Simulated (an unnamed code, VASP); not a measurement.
# Cross-check of AgF between VASP and the unnamed code, part 2 of 2

One calculation is typed for both programs; each brings its own data sets. How far apart do they land? The cell is generated by rule, not measured, and may not be a known phase. The cell is taken from a series of VASP runs on this material, whose earlier steps may have relaxed, scaled or displaced it; both programs get it as it stands. Valence electrons are named where the data sets of a main pair hold unlike numbers.

VASP 6.6.1 and the unnamed code.

So far. Step 2 (VASP: band structure, HSE06): The run ends at a pressure of 0.45 GPa.

The structure was built from a prototype and need not be the compound's stable phase.

### Step 3. The unnamed code: band structure, HSE06

Level of this step: the unnamed code beside VASP: Kohn-Sham DFT, plane waves, HSE06 (unnamed code).

The unnamed code runs on its default PAW (the set named soft_2) files.

The same cell, functional, mesh and smearing now go to the unnamed code, which takes its cutoff from its data sets.

input.yaml

```yaml
crystal:
  lattice:
    - [3.00684, 0.0, 0.0]
    - [0.0, 3.00684, 0.0]
    - [0.0, 0.0, 3.00684]
  atoms:
    - { symbol: Ag, position: [0.0, 0.0, 0.0] }
    - { symbol: F, position: [0.5, 0.5, 0.5] }
hamiltonian:
  xc: { exchange: pbe, correlation: pbe, exx: { coeff: 0.25, omega: 0.2 } }
  pseudopotentials: { kind: paw }
kpoints:
  mp_grid: { grid: [6, 6, 6] }
  band_path:
    path:
      - [0.0, 0.0, 0.0]
      - [0.0, 0.28571, 0.0]
      - [0.0, 0.5, 0.0]
      - [0.28571, 0.5, 0.0]
      - [0.42857, 0.42857, 0.0]
      - [0.14286, 0.14286, 0.0]
      - [0.07143, 0.07143, 0.07143]
      - [0.35714, 0.35714, 0.35714]
      - [0.5, 0.5, 0.5]
      - [0.35714, 0.5, 0.35714]
      - [0.07143, 0.5, 0.07143]
      - [0.5, 0.5, 0.14286]
      - [0.5, 0.5, 0.5]
    npoints: 1
scf:
  occupations: { method: gaussian, width: 0.02 }
  n_extra_bands: 7
output:
  forces: true
  stress: true
  eigenvalues: true
```

Run with:

```sh
dft run input.yaml --threads 4 --pin off --max-ram 9216MiB --backend cpu --events-out ev --progress --plain --runs-dir out
```

Numbers of over 12 decimals in the logs are rounded to 6 here.

The program printed:

```text
Warning: output.stress: scf.convergence.dr2_threshold = 1e-7 eV (the SCF's general default) is looser than the 2e-10 eV advised for a printed stress (1e-10 eV for each atom of the cell: 2). What an SCF threshold leaves in a stress goes as its square root, and in the free energy as the threshold itself, and one threshold admits the most on a small cell: [figures from the program's tests cut] Set scf.convergence.dr2_threshold to 2e-10 eV or tighter. The threshold is an SCF's pass mark: one that does not reach it within its budget of iterations ends unconverged, or closes short of it on a stop that the run arms, and scf.convergence.dr2_threshold's page says what that costs each kind of run
Warning: output.stress: scf.exx.energy_threshold = 1e-6 eV is looser than the 2e-8 eV advised for a stress under a hybrid functional (1e-8 eV for each atom of the cell: 2). Every SCF of the exchange loop can meet its threshold on dr2 while the loop round them stops early: no threshold on dr2 bounds what that leaves in the stress. Set scf.exx.energy_threshold to 2e-8 eV or tighter. The threshold is the loop's pass mark: a loop that does not reach it within its budget of cycles ends unconverged, and scf.exx.energy_threshold's page has the law
scf.n_extra_bands = 7 over 13 filled bands (N_el = 26.0): the run solves 20 bands
Engine: dft, aarch64-unknown-linux-gnu
Pseudopotentials: kind: paw
Pseudopotential: Ag, paw, valence charge 19, recommended cutoff 420 eV (normal), Ag.paw
Pseudopotential: F, paw, valence charge 7, recommended cutoff 420 eV (normal), F.paw
Functional definition: unnamed
  parameter a_1 = 0.25
  parameter omega_1 = 0.2/angstrom
  exchange = pbe_x + (-a_1)*pbe_x_sr(omega_1) + a_1*exact_x_sr(omega_1)
  correlation = pbe_c
Crystal: 2 atoms, lattice volume = 27.185 Å³
Basis set: ecut = 420 eV, 515 PW (Γ), exchange–correlation on 48×48×48 points (8 copies of the dense FFT grid, shifted against one another)
Bands: 20, of which v1, the nominal top of the filled ones, is band 13 counted from 1 (12 counted from 0)
Symmetry: 48 space group operations
Space group: Pm-3m (ITA 221), of the structure as read, at distance tolerance 3.0e-5 Å
k-points: 20 of 216
Non-local potential: Ag, projectors of the file, l = 0: 3, l = 1: 2, l = 2: 2, l = 3: 1
Non-local potential: F, projectors of the file, l = 0: 2, l = 1: 2, l = 2: 1
PAW form: soft (Blöchl's): semilocal exchange-correlation on the pseudo side does not see the compensation charge
PAW frozen core: Ag, regenerated for the run's functional, and the local potential with it (the file was generated under x = pbe(κ = 0.804, μ = 0.219515), c = pbe(β = 0.066725))
PAW frozen core: F, regenerated for the run's functional, and the local potential with it (the file was generated under x = pbe(κ = 0.804, μ = 0.219515), c = pbe(β = 0.066725))
PAW one-centre angular grid: Ag, 590 points (default); XC on 96 Gauss nodes
PAW one-centre angular grid: F, 110 points (default); XC on 64 Gauss nodes
Initial density: superposition of atomic densities (neutral atoms: chi_scale 0, normalization atom), corrected by the library's trained network
Initial wavefunctions: pseudopotential atomic-orbital guess
Functional: x = pbe(κ = 0.804, μ = 0.219515), c = pbe(β = 0.066725), warm-up for x = pbe(κ = 0.804, μ = 0.219515) + 0.25 (exact − pbe) at short range (hse, ω = 0.2 Å⁻¹), c = pbe(β = 0.066725)
SCF iter   1: F=—  HF=-8397.946365 eV  |F-HF|=—  |Δ(HF+E_count)|=         —  Δρ=2.68e-3  dr2=1.44e-3  ethr=1.77e-3  ⟨swp⟩=8.4  Hψ=1782  notcnv=0
preconditioner: auto → none  [insulator: Δε(μ)=0.620 eV  Ē_g=19.047 eV  σ=0.020 eV  W_gap=0.67  n_scr=6 (ndim 8)  ℏωp=30.2 eV  f_vac=0.000  D(μ)=0.71/eV (n_scr^D=6)]
SCF iter   2: F=—  HF=-8397.946411 eV  |F-HF|=—  |Δ(HF+E_count)|=   4.58e-5  Δρ=8.20e-4  dr2=1.81e-4  ethr=5.54e-6  ⟨swp⟩=3.8  Hψ=916  notcnv=0  defer=4
iter 3 solved again at ethr=8.16e-9 eV; its pass at ethr=6.95e-7 eV (dr2=2.12e-6 eV) is discarded
SCF iter   3: F=—  HF=-8397.946457 eV  |F-HF|=—  |Δ(HF+E_count)|=   4.62e-5  Δρ=1.31e-4  dr2=1.99e-6  ethr=8.16e-9  ⟨swp⟩=3.1  Hψ=1434  notcnv=0  defer=1
SCF iter   4: F=—  HF=-8397.946460 eV  |F-HF|=—  |Δ(HF+E_count)|=   2.57e-6  Δρ=3.91e-5  dr2=3.37e-7  ethr=7.67e-9  ⟨swp⟩=3.0  Hψ=885  notcnv=0  defer=1
SCF iter   5: F=—  HF=-8397.946460 eV  |F-HF|=—  |Δ(HF+E_count)|=   5.68e-8  Δρ=7.28e-6  dr2=3.23e-9  ethr=1.29e-9  ⟨swp⟩=3.0  Hψ=753  notcnv=0  defer=1
SCF iter   6: F=-8397.946460 eV  HF=-8397.946460 eV  |F-HF|=6.18e-11  |Δ(HF+E_count)|=   1.53e-8  Δρ=7.43e-7  dr2=6.38e-11  ethr=1.24e-11  ⟨swp⟩=3.0  Hψ=837  notcnv=0  defer=1
SCF 1 converged in 6 iterations: F = -8397.946460 eV  dr2 = 6.38e-11
  greatest PAW one-centre occupation: 1.000 electrons in one spin orbital (limit 2), on the Ag atom at site 0 (counted from 0), in its partial waves of l = 0
Initial density: handed on by an earlier stage of this run
Initial wavefunctions: those handed on with the density
Functional: x = pbe(κ = 0.804, μ = 0.219515) + 0.25 (exact − pbe) at short range (hse, ω = 0.2 Å⁻¹), c = pbe(β = 0.066725)
Exchange kernel: α = 0.2500, screened, ω = 0.2000 Å⁻¹, Wigner–Seitz truncation, v(0) = 1124.1419 eV·Å³, q-mesh 6×6×6, nearest image of the exchange supercell L = 18.04 Å, pair-density grid 15×15×15, without the augmentation charges, whose exchange is taken in its separable form by FFT convolution over the k-point mesh (sized by the pseudopotential files, 24×24×24 at the most), smooth part of the exact exchange by density-matrix convolution
Frozen-core exchange: fock
iter 1 solved again at ethr=3.00e-4 eV; its pass at ethr=1.00e-1 eV (dr2=7.79e-2 eV) is discarded
SCF iter   1: F=—  HF=-8401.099081 eV  |F-HF|=—  |Δ(HF+E_count)|=         —  Δρ=1.73e-2  dr2=8.17e-2  ethr=3.00e-4  ⟨swp⟩=2.3  Hψ=1606  notcnv=0
preconditioner: auto → none  [insulator: Δε(μ)=1.390 eV  Ē_g=21.743 eV  σ=0.020 eV  W_gap=1.00  n_scr=6 (ndim 8)  ℏωp=30.2 eV  f_vac=0.000  D(μ)=0.00/eV (n_scr^D=0)]
SCF iter   2: F=—  HF=-8401.077777 eV  |F-HF|=—  |Δ(HF+E_count)|=   2.13e-2  Δρ=9.91e-3  dr2=1.08e-2  ethr=2.96e-4  ⟨swp⟩=3.0  Hψ=986  notcnv=0
[...]
SCF iter   6: F=—  HF=-8401.089917 eV  |F-HF|=—  |Δ(HF+E_count)|=   3.60e-4  Δρ=2.51e-4  dr2=5.41e-5  ethr=1.63e-6  ⟨swp⟩=3.0  Hψ=832  notcnv=0
SCF iter   7: F=—  HF=-8401.089915 eV  |F-HF|=—  |Δ(HF+E_count)|=   1.37e-6  Δρ=2.20e-5  dr2=3.63e-5  ethr=5.80e-8  ⟨swp⟩=3.0  Hψ=785  notcnv=0
SCF iter   8: F=—  HF=-8401.090124 eV  |F-HF|=—  |Δ(HF+E_count)|=   2.08e-4  Δρ=3.06e-4  dr2=2.48e-5  ethr=2.86e-10  ⟨swp⟩=4.0  Hψ=1369  notcnv=0
SCF iter   9: F=-8401.090119 eV  HF=-8401.090117 eV  |F-HF|=2.28e-6  |Δ(HF+E_count)|=   6.80e-6  Δρ=7.80e-6  dr2=5.33e-7  ethr=2.86e-10  ⟨swp⟩=4.0  Hψ=1218  notcnv=0
SCF 2 stopped early in 9 iterations: F = -8401.090119 eV  dr2 = 5.33e-7
  greatest PAW one-centre occupation: 1.001 electrons in one spin orbital (limit 2), on the Ag atom at site 0 (counted from 0), in its partial waves of l = 1
hybrid outer 1: dexx = +1.772e-2 eV, tail = 2.74e-5 eV
Exchange kernel: α = 0.2500, screened, ω = 0.2000 Å⁻¹, Wigner–Seitz truncation, v(0) = 1124.1419 eV·Å³, q-mesh 6×6×6, nearest image of the exchange supercell L = 18.04 Å, pair-density grid 15×15×15, without the augmentation charges, whose exchange is taken in its separable form by FFT convolution over the k-point mesh (sized by the pseudopotential files, 24×24×24 at the most), smooth part of the exact exchange by density-matrix convolution
Frozen-core exchange: fock
SCF iter   1: F=—  HF=-8401.090262 eV  |F-HF|=—  |Δ(HF+E_count)|=         —  Δρ=1.10e-4  dr2=3.24e-6  ethr=5.27e-7  ⟨swp⟩=3.2  Hψ=953  notcnv=0
preconditioner: auto → none  [insulator: Δε(μ)=1.398 eV  Ē_g=21.619 eV  σ=0.020 eV  W_gap=1.00  n_scr=6 (ndim 8)  ℏωp=30.2 eV  f_vac=0.000  D(μ)=0.00/eV (n_scr^D=0)]
SCF iter   2: F=—  HF=-8401.090261 eV  |F-HF|=—  |Δ(HF+E_count)|=   4.71e-7  Δρ=2.71e-5  dr2=1.43e-6  ethr=7.42e-9  ⟨swp⟩=3.0  Hψ=778  notcnv=0
SCF iter   3: F=—  HF=-8401.090261 eV  |F-HF|=—  |Δ(HF+E_count)|=   3.43e-8  Δρ=9.27e-6  dr2=1.38e-6  ethr=1.57e-10  ⟨swp⟩=3.0  Hψ=872  notcnv=0
SCF iter   4: F=—  HF=-8401.090291 eV  |F-HF|=—  |Δ(HF+E_count)|=   2.95e-5  Δρ=7.40e-5  dr2=1.14e-6  ethr=3.50e-11  ⟨swp⟩=4.0  Hψ=1303  notcnv=0  defer=1
SCF iter   5: F=—  HF=-8401.090291 eV  |F-HF|=—  |Δ(HF+E_count)|=   3.53e-7  Δρ=1.14e-5  dr2=3.06e-8  ethr=3.50e-11  ⟨swp⟩=4.0  Hψ=1167  notcnv=0
SCF iter   6: F=-8401.090291 eV  HF=-8401.090291 eV  |F-HF|=1.20e-10  |Δ(HF+E_count)|=   7.61e-9  Δρ=8.11e-7  dr2=4.71e-9  ethr=3.50e-11  ⟨swp⟩=3.0  Hψ=837  notcnv=0
SCF 3 converged in 6 iterations: F = -8401.090291 eV  dr2 = 4.71e-9
  Residual-converged pass: ⟨swp⟩=2.0  Hψ=630  notcnv=0  max |occ|·‖R‖ = 2.4e-6 eV (tolerance 2.4e-6 eV)  dr2=4.71e-9  dr2_onsite=1.22e-11  max |Δocc| = 0.0e0
hybrid outer 2: dexx = +3.767e-7 eV, tail = 2.93e-8 eV, Δε = 2.31e-3 eV (about 8.18e-5 eV left of the loop's levels)
NSCF: frozen V_eff on 13 k-points
hybrid SCF converged: 2 outer / 15 inner (+6 warm-up), last move |dexx| = 3.77e-7 eV, tail = 2.93e-8 eV
Stability not checked: this state was not tested for a lower state beside it, because the functional holds exact exchange (a hybrid, or Hartree-Fock), whose exchange loop this test does not read (fock_operator; see scf.lower_state_search)
Free energy (F): -8401.090291 eV
Frozen-core exchange: fock
Harris-Foulkes:  -8401.090291 eV  (|F-HF|=1.20e-10)
Internal energy: -8401.090291 eV  (E = F + TS)
E sigma→0 (E₀):  -8401.090291 eV
Fermi energy:    9.438610 eV
--- Per-component energies (eV) ---
  E_band       = -368.952402
  E_kinetic    = 737.565767
  E_local      = -2880.708595  (includes V_loc(G=0)·N_el)
  E_nonlocal   = 158.282283
  E_hartree    = 1254.053585
  E_xc         = -209.323664
  E_vxc        = -264.313339  (∫ρ·V_xc dr)
  E_exx        = -107.218311  (= α·E_x^exact, valence–valence)
  E_paw        = -4056.874799  (= ΣΔE_a)
  E_vpaw       = -413.452220  (= ΣTr[D̂ρ^β])
  E_aug_tail   = 0.002414  (compensation charges beyond the density's cutoff)
  E_ewald      = -3296.259831
  E_core_change = -0.609139  (= ΣΔE_core)
  E_smearing   = -0.000000  (= −TS)
  E_closure    = -0.000000  (closes the sum)
  Σ components = -8401.090291   (vs F -8401.090291, Δ=0.00e0)
--- Forces (eV/Å), atoms counted from 1 ---
  atom   1  Ag    -0.00000000     0.00000000     0.00000000
  atom   2  F      0.00000000    -0.00000000    -0.00000000
  max |Σ_I F_I| component: 5.46e-30 eV/Å
--- Stress (GPa, compression-positive) ---
        0.621976       0.000000       0.000000
        0.000000       0.621976       0.000000
        0.000000       0.000000       0.621976
  P = ⅓ Tr σ = 0.6220 GPa (6.220 kbar)
--- Band table (eV; the first three rows and the last of 20) ---
  k-point 0: bands = [... 9 lower, 6.2066, 7.7938, 7.7938, 7.7938, 10.1370, 27.5682, 27.5682, 27.9727, ... 3 higher]
  k-point 1: bands = [... 9 lower, 6.6284, 7.8092, 8.0203, 8.0203, 11.1912, 24.0467, 27.3961, 28.0386, ... 3 higher]
  k-point 2: bands = [... 9 lower, 7.5279, 7.8405, 8.3604, 8.3604, 13.3513, 20.0173, 27.0105, 28.0006, ... 3 higher]
  k-point 19: bands = [... 9 lower, 8.4520, 8.7398, 8.7398, 8.7398, 19.2079, 19.2079, 19.2079, 23.7413, ... 3 higher]
```

It took 23 s on 4 threads of Arm Neoverse V2, shared host; peak memory 1 GiB; 83 s of CPU time.

Reading the cycles: dr2 is the Hartree energy of the density residual (eV), the measure of convergence; HF is the Harris–Foulkes estimate of the energy, which meets the free energy F at convergence.

### Step 4. Differences

Known differences besides the potentials themselves: exact exchange at q = 0 is treated differently, which shows on coarse meshes; VASP keeps PBE cores, the unnamed code makes them for the functional; the data sets hold 26 valence electrons in the unnamed code (on its default PAW (the set named soft_2) files) and 18 in VASP; the cutoff is 420 eV in the unnamed code and 520 eV in VASP; VASP takes a coarser grid for exact exchange (PRECFOCK = Fast). Total energies have different zeros and are not compared.

Both answers:

| quantity | unnamed code | VASP | difference |
| --- | --- | --- | --- |
| pressure (GPa) | 0.62 | 0.45 | +0.17 |
| pressure without the unnamed code's Pulay correction (GPa) | 0.29 | 0.45 | -0.17 |
| gap over the path points (eV) | 1.397 | 1.356 | +0.042 |

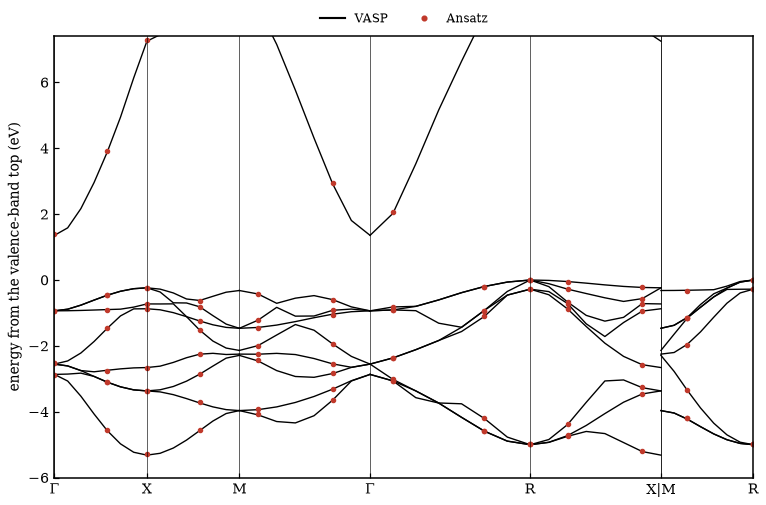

Bands from VASP (lines) and levels from the unnamed code (dots). Dots without a line are higher empty bands that the VASP plot leaves out.

Levels at points of the path, from each program's valence-band top (eV; 4 filled, then empty):

| k (reciprocal lattice) | unnamed code | VASP |
| --- | --- | --- |
| 0.000 0.000 0.000 | -2.53 -0.95 -0.95 -0.95 1.40 18.83 | -2.55 -0.94 -0.94 -0.94 1.36 18.83 |
| 0.000 0.286 0.000 | -1.47 -0.91 -0.47 -0.47 3.92 12.42 | -1.47 -0.90 -0.46 -0.46 3.89 12.39 |
| 0.000 0.500 0.000 | -0.88 -0.73 -0.24 -0.24 7.29 7.83 | -0.87 -0.73 -0.24 -0.24 7.25 7.80 |
| 0.286 0.500 0.000 | -1.53 -1.25 -0.82 -0.63 7.98 9.63 | -1.52 -1.24 -0.81 -0.62 7.95 9.60 |
| 0.429 0.429 0.000 | -2.00 -1.45 -1.23 -0.43 8.32 11.53 | -1.99 -1.44 -1.22 -0.42 8.29 11.50 |
| 0.143 0.143 0.000 | -1.94 -1.05 -0.93 -0.60 2.95 15.76 | -1.94 -1.04 -0.92 -0.60 2.92 15.73 |
| 0.071 0.071 0.071 | -2.36 -0.92 -0.92 -0.82 2.06 17.33 | -2.37 -0.91 -0.91 -0.82 2.02 17.31 |
| 0.357 0.357 0.357 | -0.93 -0.93 -0.20 -0.20 8.09 11.95 | -0.92 -0.92 -0.20 -0.20 8.06 11.92 |
| 0.500 0.500 0.500 | -0.29 0.00 0.00 0.00 10.47 10.47 | -0.28 0.00 0.00 0.00 10.44 10.44 |
| 0.357 0.500 0.357 | -0.71 -0.67 -0.28 -0.05 8.97 10.63 | -0.71 -0.67 -0.28 -0.05 8.94 10.60 |

Among the levels compared at these points, filled levels agree within 20 meV and empty ones within 42 meV. The unnamed code's pressure holds a Pulay correction of 0.34 GPa; VASP's holds none.

### Step 5. What came out

```json
{
 "largest difference of a filled level at the path points (band structure, HSE06)": "20 meV",
 "difference in gap over the path points (band structure, HSE06)": "0.042 eV"
}
```

What this shows: The difference in gap over the path points is 0.042 eV (band structure, HSE06), within the 0.08 eV picked in this series as the mark of a large difference. The data sets hold unlike numbers of valence electrons (26 in the unnamed code and 18 in VASP), so part of the differences comes from the potentials. Such differences can come from data sets, numerical settings and the points named under the comparisons, not from the functional's error against experiment.

[Lines on the potential files, build, host, timing and source positions are cut from VASP's logs without a mark.]

[Logs are printed without paths, hosts, clocks, repeated set-up lines and the standing remarks that a program may print on its own settings, such as how far it seeks lower states.]

[Hosts, paths, dates, database ids (printed as entryN), source tags and the programs' standing remarks are cut or masked in the printed files.]
